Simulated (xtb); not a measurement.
**C₂H₇CuFP: energy and gradient calculation**

The run: energy and gradient calculation of C₂H₇CuFP (Cu(PMe2H)F), multiplicity 3. Method and program: GFN1-xTB (xtb 6.7.1).

The geometry is that of the parent species in another charge or spin state. The geometry comes from this level: GFN2-xTB.

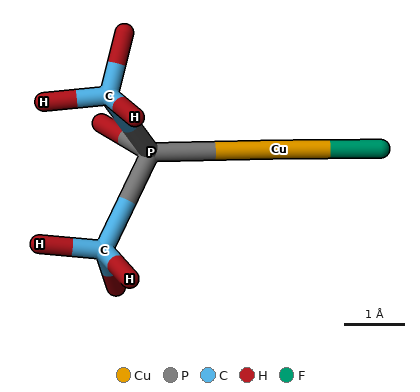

The structure (stick view, seen at a tilt). Sticks mark near contacts. Bond lengths as drawn: Cu–F 1.71 Å, Cu–P 2.17 Å, C–H 1.09 Å, C–P 1.83 Å and H–P 1.39 Å.

## The input (geom.xyz)
```
12
C2H7CuFP
Cu    -0.71502000    -0.22269000    -2.29306000
P     -0.50359000    -0.16686000    -0.13595000
C      0.76840000    -1.25074000     0.61325000
C     -0.11800000     1.45723000     0.61875000
H     -1.57702000    -0.52085000     0.67771000
H      0.54325000    -2.28806000     0.37167000
H      0.80417000    -1.12313000     1.69407000
H      1.73841000    -1.00101000     0.18280000
H      0.81099000     1.83073000     0.18841000
H     -0.91415000     2.16057000     0.38100000
H     -0.01203000     1.37235000     1.69962000
F     -0.82541000    -0.24753000    -3.99827000
```

Hardware: 1 thread of Intel Xeon (Emerald Rapids), 360 GiB of memory available, shared host.

Launch command:
```bash
xtb geom.xyz --gfn 1 --chrg 0 -u 2 --grad > out.txt
```

## What the program printed
```
* xtb version 6.7.1
   ID    Z sym.   atoms
    1   29 Cu     1
    2   15 P      2
    3    6 C      3, 4
    4    1 H      5-11
    5    9 F      12

           -------------------------------------------------
          |                Calculation Setup                |
           -------------------------------------------------

          program call               : xtb geom.xyz --gfn 1 --chrg 0 -u 2 --grad
          coordinate file            : geom.xyz
          omp threads                :                     1

           -------------------------------------------------
          |                 G F N 1 - x T B                 |
           -------------------------------------------------

      * Hamiltonian:
        H0-scaling (s, p, d)           1.850000    2.250000    2.000000
        zeta-weighting                 0.000000
      * Dispersion:
        s8                             2.400000
        a1                             0.630000
        a2                             5.000000
        s9                             0.000000
      * Repulsion:
        kExp                           1.500000
        rExp                           1.000000
      * Coulomb:
        alpha                          2.000000
        third order                    atomic
        anisotropic                    false
      * Halogen bond correction:
        rad-scale                      1.300000
        damping                        0.440000

          ...................................................
          :                      SETUP                      :
          :.................................................:
          :  # basis functions                  46          :
          :  # atomic orbitals                  44          :
          :  # shells                           26          :
          :  # electrons                        38          :
          :  # halogen bonds                     0          :
          :  max. iterations                   250          :
          :  Hamiltonian                  GFN1-xTB          :
          :  restarted?                      false          :
          :  GBSA solvation                  false          :
          :  PC potential                    false          :
          :  electronic temp.          300.0000000     K    :
          :  accuracy                    1.0000000          :
          :  -> integral cutoff          0.2500000E+02      :
          :  -> integral neglect         0.1000000E-07      :
          :  -> SCF convergence          0.1000000E-05 Eh   :
          :  -> wf. convergence          0.2000000E-04 e    :
          :  Broyden damping             0.4000000          :
          :  net charge                          0          :
          :  unpaired electrons                  2          :
          ...................................................

 iter      E             dE          RMSdq      gap      omega  full diag
   1    -20.2673570 -0.202674E+02  0.812E+00    0.15       0.0  T
   2    -20.2692499 -0.189294E-02  0.489E+00    0.09       1.0  T
   3    -19.8580236  0.411226E+00  0.331E+00    0.19       1.0  T
   4    -20.2799846 -0.421961E+00  0.535E-01    0.15       1.0  T
   5    -20.2838492 -0.386467E-02  0.170E-01    0.12       1.0  T
   6    -20.2838512 -0.193538E-05  0.733E-02    0.12       1.0  T
   7    -20.2838853 -0.341590E-04  0.314E-02    0.12       1.0  T
   8    -20.2838882 -0.284982E-05  0.573E-03    0.12       5.0  T
   9    -20.2838884 -0.269976E-06  0.208E-03    0.12      13.9  T
  10    -20.2838885 -0.658289E-07  0.516E-04    0.12      56.0  T
  11    -20.2838885  0.124913E-10  0.402E-04    0.12      71.7  T
  12    -20.2838885 -0.468699E-09  0.182E-04    0.12     159.0  T
  13    -20.2838885 -0.112696E-09  0.580E-06    0.12    4979.1  T

   *** convergence criteria satisfied after 13 iterations ***

         #    Occupation            Energy/Eh            Energy/eV
      -------------------------------------------------------------
         1        2.0000           -0.7649665             -20.8158
       ...           ...                  ...                  ...
        14        2.0000           -0.4474767             -12.1765
        15        2.0000           -0.4298672             -11.6973
        16        2.0000           -0.4298637             -11.6972
        17        1.9993           -0.4218859             -11.4801
        18        1.9992           -0.4217626             -11.4767
        19        1.0016           -0.4088785             -11.1262
        20        0.9114           -0.2239240              -6.0933 (HOMO)
        21        0.0886           -0.2194954              -5.9728 (LUMO)
        22                         -0.1229024              -3.3443
        23                         -0.1135945              -3.0911
        24                         -0.1129535              -3.0736
        25                         -0.1076728              -2.9299
       ...                                ...                  ...
        44                          1.2296348              33.4601
      -------------------------------------------------------------
                  HL-Gap            0.0044285 Eh            0.1205 eV
             Fermi-level           -0.3183652 Eh           -8.6632 eV

 transition dipole moment (au) for excitation:          19          20
     X       Y       Z
  -0.2125   0.6376   0.0036  total (au/Debye):    0.672   1.708
 dE (eV)             :    5.033
 oscillator strength :  0.78773E-01

 SCC (total)                   0 d,  0 h,  0 min,  0.023 sec
 SCC setup                      ...        0 min,  0.000 sec (  0.374%)
 Dispersion                     ...        0 min,  0.000 sec (  0.162%)
 classical contributions        ...        0 min,  0.000 sec (  0.073%)
 integral evaluation            ...        0 min,  0.004 sec ( 15.641%)
 iterations                     ...        0 min,  0.006 sec ( 23.707%)
 molecular gradient             ...        0 min,  0.009 sec ( 37.766%)
 printout                       ...        0 min,  0.005 sec ( 22.210%)

         :::::::::::::::::::::::::::::::::::::::::::::::::::::
         ::                     SUMMARY                     ::
         :::::::::::::::::::::::::::::::::::::::::::::::::::::
         :: total energy             -20.146502368106 Eh    ::
         :: gradient norm              0.068435459345 Eh/a0 ::
         :: HOMO-LUMO gap              0.120506418921 eV    ::
         ::.................................................::
         :: SCC energy               -20.283888507904 Eh    ::
         :: -> electrostatic           0.043624174109 Eh    ::
         :: repulsion energy           0.141844370612 Eh    ::
         :: dispersion energy         -0.004458230814 Eh    ::
         :: halogen bond corr.         0.000000000000 Eh    ::
         :: add. restraining           0.000000000000 Eh    ::
         :: total charge              -0.000000000000 e     ::
         :::::::::::::::::::::::::::::::::::::::::::::::::::::

           -------------------------------------------------
          |                Property Printout                |
           -------------------------------------------------

    * Orbital Energies and Occupations

         #    Occupation            Energy/Eh            Energy/eV
      -------------------------------------------------------------
         1        2.0000           -0.7649665             -20.8158
       ...           ...                  ...                  ...
         8        2.0000           -0.5137670             -13.9803
         9        2.0000           -0.4916380             -13.3782
        10        2.0000           -0.4814884             -13.1020
        11        2.0000           -0.4812997             -13.0968
        12        2.0000           -0.4786071             -13.0236
        13        2.0000           -0.4696958             -12.7811
        14        2.0000           -0.4474767             -12.1765
        15        2.0000           -0.4298672             -11.6973
        16        2.0000           -0.4298637             -11.6972
        17        1.9993           -0.4218859             -11.4801
        18        1.9992           -0.4217626             -11.4767
        19        1.0016           -0.4088785             -11.1262
        20        0.9114           -0.2239240              -6.0933 (HOMO)
        21        0.0886           -0.2194954              -5.9728 (LUMO)
        22                         -0.1229024              -3.3443
        23                         -0.1135945              -3.0911
        24                         -0.1129535              -3.0736
        25                         -0.1076728              -2.9299
        26                         -0.0822595              -2.2384
        27                         -0.0808319              -2.1995
        28                         -0.0746400              -2.0311
        29                         -0.0438534              -1.1933
        30                         -0.0347600              -0.9459
        31                         -0.0209531              -0.5702
       ...                                ...                  ...
        44                          1.2296348              33.4601
      -------------------------------------------------------------
                  HL-Gap            0.0044285 Eh            0.1205 eV
             Fermi-level           -0.3183652 Eh           -8.6632 eV

  Mulliken/CM5 charges         n(s)   n(p)   n(d)
     1Cu    0.52489  0.71727   0.450  0.906  9.119
     2P    -0.00177 -0.29675   1.661  2.938  0.403
     3C    -0.12636 -0.24201   1.027  3.100  0.000
     4C    -0.12633 -0.24203   1.027  3.100  0.000
     5H     0.02113  0.10924   0.979  0.000  0.000
     6H     0.01152  0.06624   0.988  0.000  0.000
     7H     0.03573  0.09041   0.964  0.000  0.000
     8H     0.02664  0.08153   0.973  0.000  0.000
     9H     0.02684  0.08178   0.973  0.000  0.000
    10H     0.01138  0.06611   0.989  0.000  0.000
    11H     0.03575  0.09036   0.964  0.000  0.000
    12F    -0.43941 -0.52216   1.810  5.629  0.000

Wiberg/Mayer (AO) data.
largest (>0.10) Wiberg bond orders for each atom

 ---------------------------------------------------------------------------
     #   Z sym  total        # sym  WBO       # sym  WBO       # sym  WBO
 ---------------------------------------------------------------------------
     1  29 Cu   2.182 --     2 P    1.015    12 F    0.925
     2  15 P    3.945 --     1 Cu   1.015     4 C    0.923     3 C    0.922
                             5 H    0.908
     3   6 C    3.971 --     6 H    0.973     8 H    0.972     7 H    0.971
                             2 P    0.922
     4   6 C    3.971 --    10 H    0.974     9 H    0.972    11 H    0.971
                             2 P    0.923
     5   1 H    0.993 --     2 P    0.908
     6   1 H    1.056 --     3 C    0.973
     7   1 H    1.001 --     3 C    0.971
     8   1 H    1.015 --     3 C    0.972
     9   1 H    1.015 --     4 C    0.972
    10   1 H    1.056 --     4 C    0.974
    11   1 H    1.001 --     4 C    0.971
    12   9 F    0.970 --     1 Cu   0.925
 ---------------------------------------------------------------------------

Topologies differ in total number of bonds
Writing topology from bond orders to xtbtopo.mol

 dipole moment from electron density (au)
     X       Y       Z
   0.3006   0.0875   1.2900  total (Debye):    3.374

           -------------------------------------------------
          | TOTAL ENERGY              -20.146502368106 Eh   |
          | GRADIENT NORM               0.068435459345 Eh/α |
          | HOMO-LUMO GAP               0.120506418921 eV   |
           -------------------------------------------------

------------------------------------------------------------------------
------------------------------------------------------------------------
 total:
 *  cpu-time:     0 d,  0 h,  0 min,  0.032 sec
 * ratio c/w:     1.000 speedup
 SCF:
 *  cpu-time:     0 d,  0 h,  0 min,  0.023 sec
 * ratio c/w:     1.000 speedup
```

## Standard error
```
normal termination of xtb
```

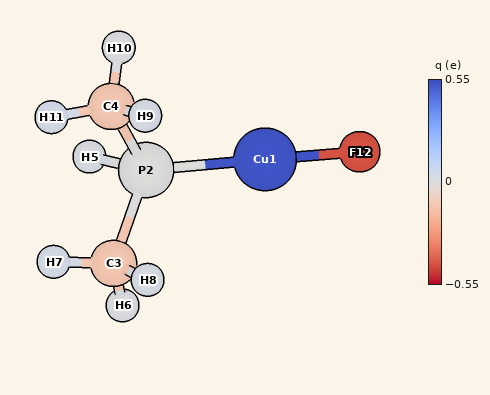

Mulliken charges, as the colour of each atom (ball-and-stick view, seen at a tilt; atoms are numbered from 1 in the order of the input). By element: Cu +0.52, P 0.00, C −0.13, H +0.01 to +0.04 and F −0.44 e.

## Summary

| quantity | value |
| --- | --- |
| outcome | converged |
| electrons treated | 38 |
| total energy | −20.146502 hartree |
| dispersion energy | −0.004458 hartree |
| basis functions | 46 |
| largest force | 2.942 eV/Å |
| dipole moment | 3.37 D |
| peak memory | 0.068 GiB |
